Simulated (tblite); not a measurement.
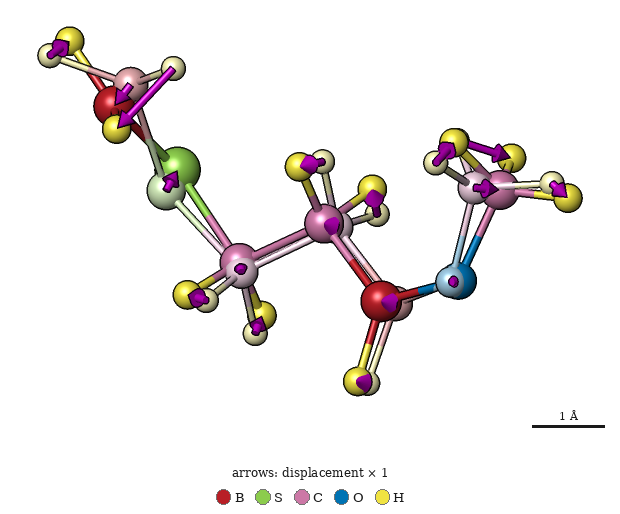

A relaxation of C₃H₁₀B₂OS. The starting structure is drawn faded, the final one solid; purple arrows show the displacements, at their true length. The two geometries are superimposed by the best rigid fit.

A ball-and-stick model, seen at a tilt.

Computed with GFN2-xTB geometry optimisation, gas phase in tblite. 

Question: Atoms of which element are displaced furthest, and by how much?

Answer: Hydrogen: up to 1.17 Å, against 0.40 Å for carbon.

Question: What did the optimiser do to the structure, and how much energy did it gain?

Answer: The largest move after the best rigid fit is that of an H atom, 1.17 Å. By element the largest moves are H 1.17 Å, C 0.40 Å, B 0.39 Å, S 0.36 Å, O 0.15 Å. Among the contacts that change: B–S 1.884 → 1.743 Å, B–O 1.436 → 1.326 Å, B–H 1.208 → 1.167 Å, C–H 1.122 → 1.088 Å. Among the angles between lasting bonds that change: H–B–H 113.1° → 122.5°, B–O–C 115.9° → 125.2°, C–C–B 106.7° → 114.5°. Groups turn about C–O by about 40°, B–S by about 35°. After 128 geometry steps the energy has fallen by 26.4 kcal/mol. The run took 0.43 s on 1 thread of AMD EPYC 9R45 96-Core Processor, with other jobs on the host.
